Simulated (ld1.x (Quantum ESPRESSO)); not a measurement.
**Yb: pseudopotential generation**

Ytterbium (Yb, Z = 70), core [Kr] 4d10, reference valence 4f13 5s2 5p6 5d1 6s2 6p0, valence charge 24. Level asked for: PAW potential, LDA (PZ), non-relativistic, made with ld1.x (Quantum ESPRESSO) 7.5.

## Input
```
 &input
   title='Yb', zed=70., rel=0, dft='PZ', iswitch=3,
   config='[Xe] 4f13 5d1 6s2 6p0',
   nld=4, rlderiv=2.85, eminld=-6.0, emaxld=5.0, deld=0.02
 /
 &inputp
   pseudotype=3, lpaw=.true., tm=.true., lloc=-1, rcloc=1.90,
   nlcc=.true., new_core_ps=.true., rcore=1.20,
   which_augfun='PSQ', rmatch_augfun_nc=.true.,
   file_pseudopw='Yb.UPF', file_wfcaegen='ae.wfc', file_wfcncgen='nc.wfc', file_beta='beta', file_chi='chi', file_wfcusgen='us.wfc'
 /
8
5S  1  0   2.00   0.00  1.65  2.15  0.0
6S  2  0   2.00   0.00  1.65  2.15  0.0
5P  2  1   6.00   0.00  2.05  2.60  0.0
6P  3  1   0.00   0.00  2.05  2.60  0.0
5D  3  2   1.00   0.00  2.20  2.50  0.0
5D  3  2   0.00   1.10  2.20  2.50  0.0
4F  4  3  13.00   0.00  1.05  1.35  0.0
4F  4  3   0.00  -0.80  1.05  1.35  0.0
 &test
   configts(1)='4f13 5s2 5p6 5d1 6s2 6p0'
 /
```

Hardware: 1 CPU thread, shared host.

Command:
```bash
ld1.x < Yb.in > Yb.out
```

## Log
```
     Program LD1 v.7.5
     --------------------------- All-electron run ----------------------------

     Yb

     atomic number is 70.00
     dft =PZ   lsd =0 sic =0 latt =0  beta=0.20 tr2=1.0E-14
     Exchange-correlation= PZ
                           (   1   1   0   0   0   0   0)
     mesh =1269 r(mesh) =  99.63413 a.u. xmin = -7.00 dx = 0.01250
     1 Ry =  13.60569312 eV

     n l     nl                  e(Ry)          e(Ha)          e(eV)
     1 0     1S 1( 2.00)     -4168.7178     -2084.3589    -56718.2952
     2 0     2S 1( 2.00)      -676.5796      -338.2898     -9205.3342
     2 1     2P 1( 6.00)      -646.9691      -323.4845     -8802.4627
     3 0     3S 1( 2.00)      -151.6337       -75.8169     -2063.0816
     3 1     3P 1( 6.00)      -138.0749       -69.0375     -1878.6047
     4 0     4S 1( 2.00)       -29.2564       -14.6282      -398.0535
     4 1     4P 1( 6.00)       -23.7435       -11.8717      -323.0462
     3 2     3D 1(10.00)      -112.7227       -56.3613     -1533.6703
     5 0     5S 1( 2.00)        -3.6677        -1.8339       -49.9016
     5 1     5P 1( 6.00)        -2.1857        -1.0929       -29.7381
     4 2     4D 1(10.00)       -13.7642        -6.8821      -187.2717
     4 3     4F 1(13.00)        -1.1213        -0.5606       -15.2554
     5 2     5D 1( 1.00)        -0.2145        -0.1073        -2.9189
     6 0     6S 1( 2.00)        -0.3073        -0.1537        -4.1817
     6 1     6P 1( 0.00)        -0.1115        -0.0557        -1.5166

     final scf error:  7.2E-15 reached in  26 iterations

     Etot =  -26775.368000 Ry,  -13387.684000 Ha, -364297.440264 eV

     Ekin =   26765.018581 Ry,   13382.509291 Ha,  364156.629247 eV
     Encl =  -63743.901282 Ry,  -31871.950641 Ha, -867279.959302 eV
     Eh   =   10747.384617 Ry,    5373.692309 Ha,  146225.616980 eV
     Exc  =    -543.869917 Ry,    -271.934959 Ha,   -7399.727190 eV

     normalization and overlap integrals

     s(1S/1S) =  1.000000  <r> =   0.0217  <r2> =    0.0006  r(max) =   0.0143
     s(2S/2S) =  1.000000  <r> =   0.0918  <r2> =    0.0099  r(max) =   0.0782
     s(2P/2P) =  1.000000  <r> =   0.0777  <r2> =    0.0073  r(max) =   0.0609
     s(3S/3S) =  1.000000  <r> =   0.2346  <r2> =    0.0627  r(max) =   0.2179
     s(3P/3P) =  1.000000  <r> =   0.2244  <r2> =    0.0582  r(max) =   0.2047
     s(4S/4S) =  1.000000  <r> =   0.5268  <r2> =    0.3130  r(max) =   0.4912
     s(4P/4P) =  1.000000  <r> =   0.5365  <r2> =    0.3273  r(max) =   0.4912
     s(3D/3D) =  1.000000  <r> =   0.1975  <r2> =    0.0457  r(max) =   0.1615
     s(5S/5S) =  1.000000  <r> =   1.2984  <r2> =    1.8996  r(max) =   1.1491
     s(5P/5P) =  1.000000  <r> =   1.4669  <r2> =    2.4520  r(max) =   1.2542
     s(4D/4D) =  1.000000  <r> =   0.5609  <r2> =    0.3651  r(max) =   0.4912
     s(4F/4F) =  1.000000  <r> =   0.7083  <r2> =    0.6542  r(max) =   0.4731
     s(5D/5D) =  1.000000  <r> =   2.6350  <r2> =    8.6730  r(max) =   1.8022
     s(6S/6S) =  1.000000  <r> =   3.9610  <r2> =   17.8589  r(max) =   3.3251
     s(6P/6P) =  1.000000  <r> =   5.3449  <r2> =   32.9342  r(max) =   4.3776

     ------------------------ End of All-electron run ------------------------

     --------------------- Generating PAW atomic setup --------------------

      Generating local potential from pseudized AE potential:
      Matching radius rcloc =   1.9000

      Local pseudo, rcloc= 1.918 Estimated cut-off energy=     6.76 Ry

      Computing core charge for nlcc:

       r > 1.21 : true rho core
      Core charge pseudized with two Bessel functions
      Integrated core pseudo-charge :   5.94
      Wfc-us  5S rcutus= 2.174  Estimated cut-off energy=    11.76 Ry
      Wfc-us  6S rcutus= 2.174  Estimated cut-off energy=    23.84 Ry
      Wfc-us  5P rcutus= 2.590  Estimated cut-off energy=    12.95 Ry
      Wfc-us  6P rcutus= 2.590  Estimated cut-off energy=    24.29 Ry
      Wfc-us  5D rcutus= 2.526  Estimated cut-off energy=    17.85 Ry
      Wfc-us  5D rcutus= 2.526  Estimated cut-off energy=    28.39 Ry
      Wfc-us  4F rcutus= 1.352  Estimated cut-off energy=    88.05 Ry
      Wfc-us  4F rcutus= 1.352  Estimated cut-off energy=    95.97 Ry

     Required augmentation: PSQ   radius:    2.600000

     Q pseudized with Bessel functions
     Expected ecutrho=     512.5092 due to l1=  3   l2=  3

 %%%%%%%%%%%%%%%%%%%%%%%%%%%%%%%%%%%%%%%%%%%%%%%%%%%%%%%%%%%%%%%%%%%%%%%%%%%%%%
     Error in routine new_paw_hamiltonian (1):
     negative rho
 %%%%%%%%%%%%%%%%%%%%%%%%%%%%%%%%%%%%%%%%%%%%%%%%%%%%%%%%%%%%%%%%%%%%%%%%%%%%%%

     stopping ...
```

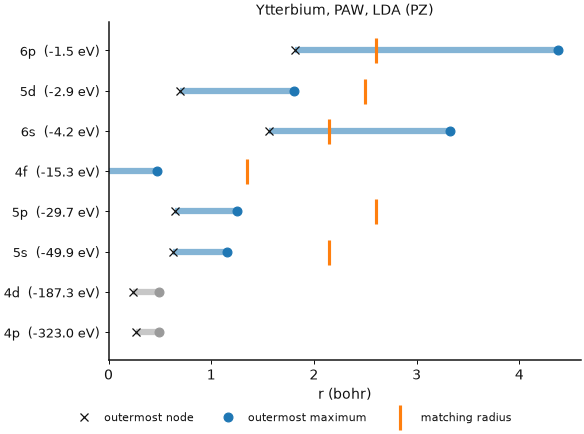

Figure 1. Outer shells of the all-electron reference atom: each bar runs from the outermost node (or the nucleus) to the outermost maximum of u(r); the tick is the radius chosen for the pseudo-wave. Shells without a tick have no pseudo-wave of their own. Levels, nodes and maxima are from ld1.x, non-relativistic.

- Radii against the shells: 5s: 2.15 bohr, outside the maximum; 5p: 2.60 bohr, outside the maximum; 4f: 1.35 bohr, outside the maximum; 6s: 2.15 bohr, between node and maximum; 5d: 2.50 bohr, outside the maximum; 6p: 2.60 bohr, between node and maximum.

## What the run reported

| quantity | value |
| --- | --- |
| outcome | ended with an error |

## Diagnosis

The generator stopped with the message “new_paw_hamiltonian: negative rho”. In words: the spherical valence density built from the smooth waves and the augmentation charge turned negative at some radius.

Time and hardware: the run behind this lasted 0.11 s of wall time on one thread (processor not recorded).
